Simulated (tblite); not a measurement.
## Frequency calculation of C2HO (charge +1)

C2HO, charge +1, multiplicity 3, computed with GFN2-xTB harmonic vibrations, gas phase (tblite 0.8.0).

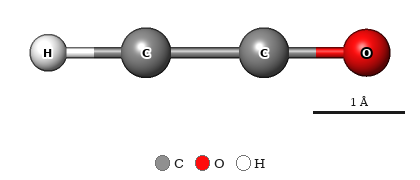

Figure 1. The structure as given in the input (ball-and-stick view, seen on its broad side). Bond lengths as drawn: C–C 1.30 Å, C–H 1.08 Å and C–O 1.13 Å.

Input file
```
{"job": {"kind": "ir", "xc": "GFN2-xTB", "basis": "xTB"}, "charge": 1, "multiplicity": 3}
C     -1.441095     0.512378    -0.463107
O     -0.207603    -1.546905    -0.887806
C     -0.781110    -0.589407    -0.690324
H     -1.987048     1.423964    -0.274788
```

The first line tells a small driver script what to run in tblite; the rest is the geometry in Å.

Run on 1 CPU thread, shared host.

Command:
```bash
OMP_NUM_THREADS=1 python <driver script> task.json out
```

Log
```
mode    cm-1     km/mol
  1     441.8      7.90
  2     442.0      7.84
  3     502.8     54.69
  4     503.0     54.76
  5    1284.0     23.85
  6    2167.5     81.55
  7    3029.0    476.85
ZPE 50.065  H(298)-E 61.360  G(298)-E -9.568 kJ/mol  S 237.90 J/(mol K)
```

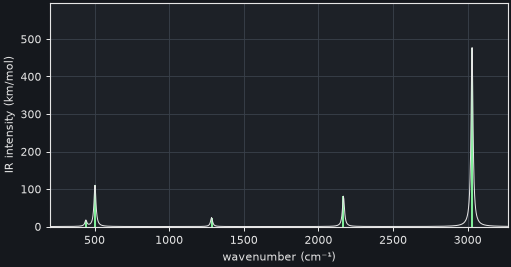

Figure 2. Harmonic infrared spectrum, unscaled: sticks (degenerate modes added up, dark ones marked on the axis) with a Lorentzian envelope of 16 cm⁻¹ full width, scaled to the tallest stick. 7 modes from 442 to 3029 cm⁻¹, none imaginary. The strongest line is at 3029 cm⁻¹ (477 km/mol). All modes, in cm⁻¹ (km/mol): 442 (7.9), 442 (7.8), 503 (55), 503 (55), 1284 (24), 2168 (82), 3029 (477).

Summary

- outcome: converged
- total energy: −221.7321 eV
- zero-point energy: 11.9660 kcal/mol
- peak memory: 0.57 GiB

Cost: the GFN2-xTB harmonic vibrations run behind this (4 atoms in its input) took 0.15 s on one thread of Arm Neoverse N1. The machine was shared with other jobs.
